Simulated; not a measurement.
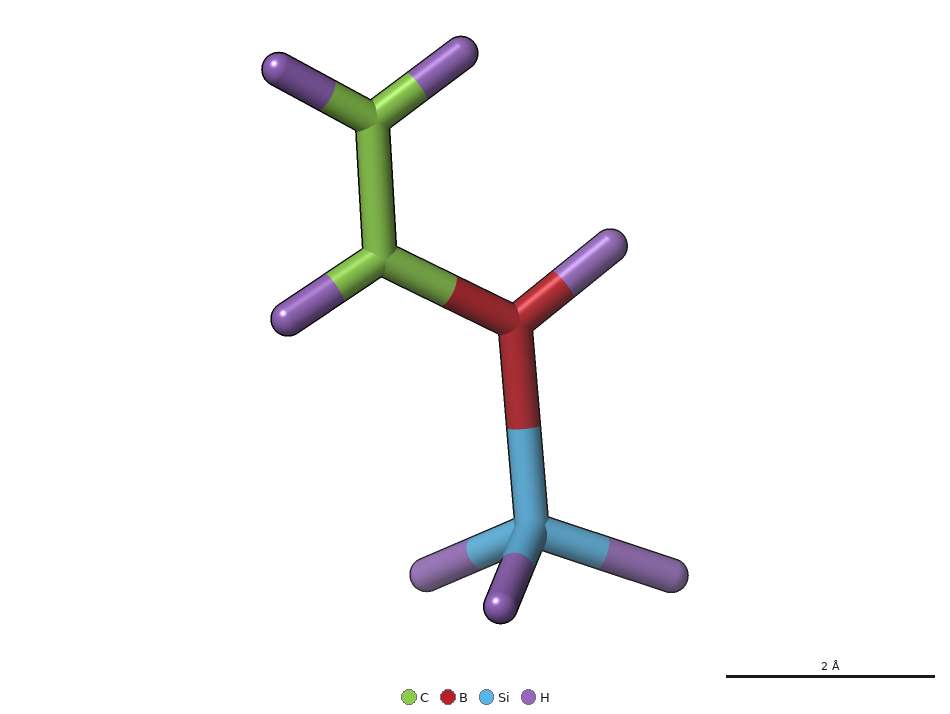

The picture shows the input geometry.

Input:

```yaml
crystal:
  periodic: [false, false, false]
  atoms:
    - {symbol: C, position_ang: [0.182816, 2.266009, -0.209622]}
    - {symbol: C, position_ang: [0.187147, 1.037789, 0.326649]}
    - {symbol: B, position_ang: [-0.150831, -0.189972, -0.531923]}
    - {symbol: Si, position_ang: [-0.140646, -2.059141, 0.227453]}
    - {symbol: H, position_ang: [0.421376, 3.159809, 0.361871]}
    - {symbol: H, position_ang: [-0.062837, 2.411053, -1.257704]}
    - {symbol: H, position_ang: [0.442139, 0.951817, 1.382093]}
    - {symbol: H, position_ang: [-0.424051, 0.012966, -1.682730]}
    - {symbol: H, position_ang: [1.200324, -2.363998, 0.810527]}
    - {symbol: H, position_ang: [-0.464895, -3.130667, -0.753109]}
    - {symbol: H, position_ang: [-1.125245, -2.152564, 1.347098]}
basis:
  gaussian: {orbitals: def2-SVP}
hamiltonian: {xc: {name: BLYP}}
md: {timestep: 0.5 fs, n_steps: 30, ensemble: nvt_langevin, temperature: 1500, initial_velocities: maxwell_boltzmann, friction: 0.01, seed: 32}
```

Command:

```sh
dft run in.yaml --threads 2 --pin off --events-out ev --progress --plain --max-ram 4352MiB
```

Result (its end):

```
mean field -10732.89353410 eV, -394.4265623615 hartree, gradient 1.6e-5 eV, S^2 0.000000; 1 other end points of the search recorded, 0 dependent functions left out
the calculation of the forces begins
reference -10732.89388068 eV, -394.4265750982 hartree; 19, 19 occupied and 76, 76 virtual orbitals, 1072 factors
md step    30: t =    15.00 fs  T =  1066.5 K  F+E_penalty+E_count = -10732.89353410 eV  E_kin = 1.516461 eV  (29 SCF iters)
Total energy: -10732.89388068 eV, -394.4265750982 hartree
Atom 0 at     0.173718     2.190784    -0.148307 Å, force     1.080600     1.018326     1.376646 eV/Å
Atom 1 at     0.311435     0.979619     0.454453 Å, force    -1.107584    -1.092831    -1.343869 eV/Å
Atom 2 at    -0.265225    -0.158293    -0.497535 Å, force     1.755950     1.827743     0.120185 eV/Å
Atom 3 at    -0.184280    -1.977257     0.134199 Å, force    -2.418616    -0.381212    -2.239240 eV/Å
Atom 4 at     0.619639     3.095477     0.265144 Å, force     0.291369     0.529429     0.604307 eV/Å
Atom 5 at    -0.332510     2.473498    -1.068980 Å, force    -0.388805    -0.770263    -0.551943 eV/Å
Atom 6 at     0.822181     0.732392     1.425194 Å, force    -0.267209     0.773807    -0.535903 eV/Å
Atom 7 at    -0.428527     0.313398    -1.623315 Å, force    -0.642130    -0.664654     0.267698 eV/Å
Atom 8 at     0.733255    -2.622397     0.883767 Å, force     3.083539    -1.011227     2.080281 eV/Å
Atom 9 at    -0.373482    -3.015532    -0.931074 Å, force    -0.405809    -0.089375    -0.151692 eV/Å
Atom 10 at    -1.282417    -1.967779     1.109261 Å, force    -0.981303    -0.139742     0.373529 eV/Å
Dipole moment:     0.116984     0.421821     0.054836 e Å
```

The calculation finished and met its thresholds.

The run behind this (11 atoms in its input) took 46 s of wall time on 2 threads of Arm Neoverse V1. The host was shared, so the time is rough. The program was a development build.
